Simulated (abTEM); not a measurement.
# Electron beams through CsSnI₃ along [001]

CsSnI₃ in the cubic space group Pm3̄m; a = 6.233 Å. A parallel beam of 200 keV electrons enters along [001]; the intensities behind ever thicker crystals come from a multislice simulation (abTEM), averaged over 3 snapshots of vibrating atoms. Each diffracted beam stands for itself alone; its equivalents by symmetry are as strong.

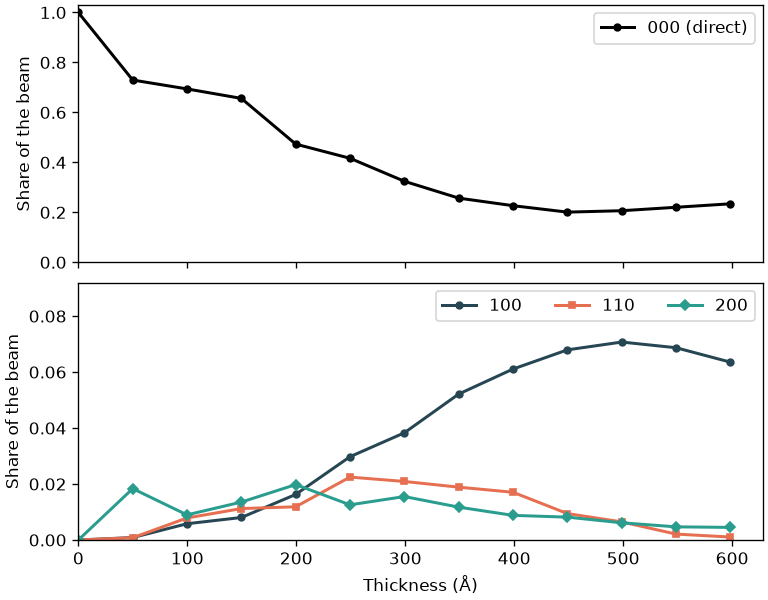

The direct beam weakens to 20 % at 449 Å and stands at 23 % at 598 Å. The strongest diffracted beam, 100, reaches 7.1 % at 499 Å. The potential includes the change by bonding. With free atoms instead, the largest difference among the thicknesses shown is on 000 at 598 Å: 24.7 instead of 23.4 %. The points lie 50 Å apart, so quicker swings would not show. The run says nothing on whether this crystal structure is the stable one.

Run time: 2.1 min on 1 thread of Arm Neoverse V1, shared host (abTEM, diffraction pattern, CsSnI3).
